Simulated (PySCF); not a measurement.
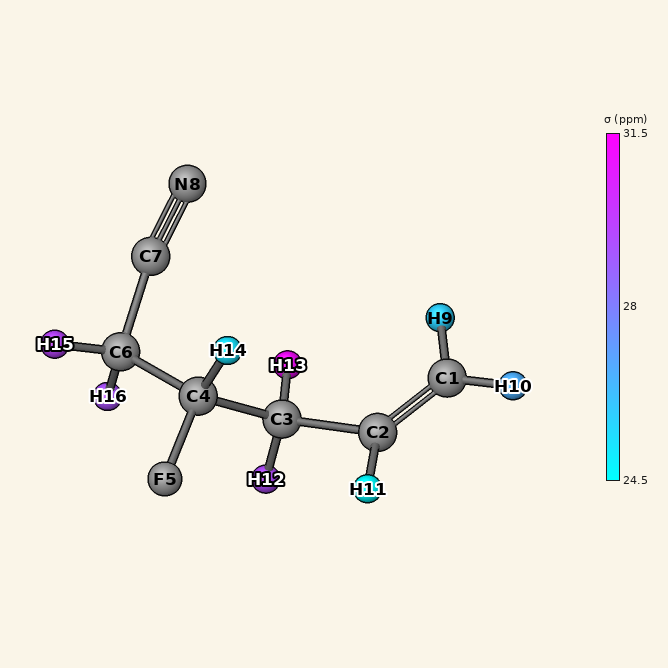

Atoms are coloured by their isotropic NMR shieldings (H only, the others grey). Geometry: a frame of a GFN2-xTB molecular-dynamics simulation, not a minimum. Level of theory: GIAO PBE0/pcSseg-1 NMR shielding, non-relativistic, gas phase (PySCF 2.14.0).

List the isotropic NMR shieldings of the H atoms.

| atom | σ (ppm) |
| --- | --- |
| H9 | 25.75 |
| H10 | 26.65 |
| H11 | 24.61 |
| H12 | 29.40 |
| H13 | 31.21 |
| H14 | 25.24 |
| H15 | 29.63 |
| H16 | 29.26 |

Time and hardware: the PBE0/pcSseg-1 NMR shielding run behind this (16 atoms in its input) needed 20 s on one thread of Intel Xeon Platinum 8488C, with a peak memory of 0.8 GiB. The host was shared, so the time is rough.
